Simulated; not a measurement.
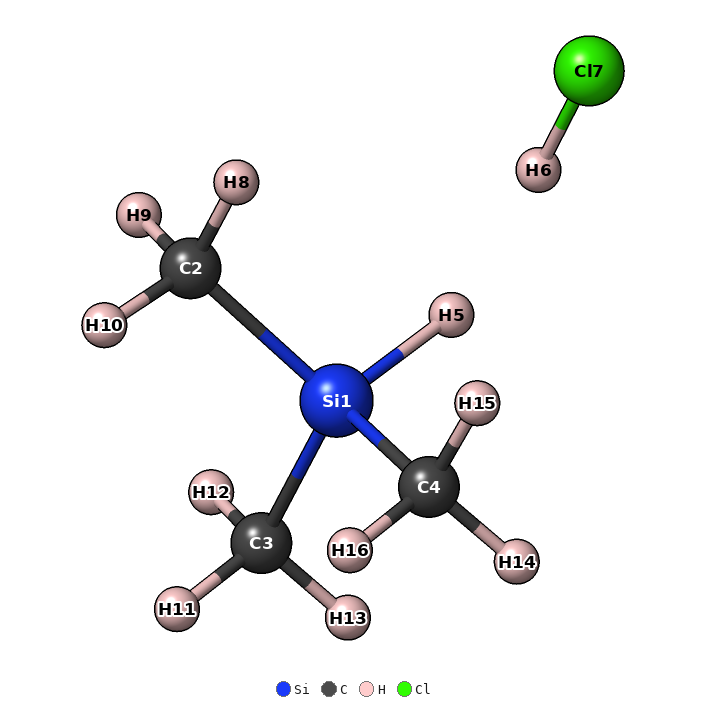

Sticks follow a distance rule. Harmonic vibrations computed with RKS PBE0-D4/def2-TZVP at a stationary point of the same level.

**How many imaginary frequencies does it have?**

A minimum: no imaginary frequency, and the lowest mode lies at 32 cm⁻¹.

**List the wavenumbers.**

42 modes: 32, 47, 89, 149, 165, 167, 203, 206, 242, 311, 360, 615, 626, 644, 680, 723, 725, 851, 854, 868, 910, 942, 1275, 1276, 1284, 1440, 1445, 1445, 1454, 1455, 1464, 2098, 2816, 3047, 3047, 3047, 3128, 3128, 3130, 3135, 3136, 3136 cm⁻¹.

Cost: the PBE0-D4/def2-TZVP vibrational analysis behind this (16 atoms in its input) took 7.7 min (wall time) on 8 threads of Intel Xeon at 2.5 GHz. The host was shared, and the program was a development build.
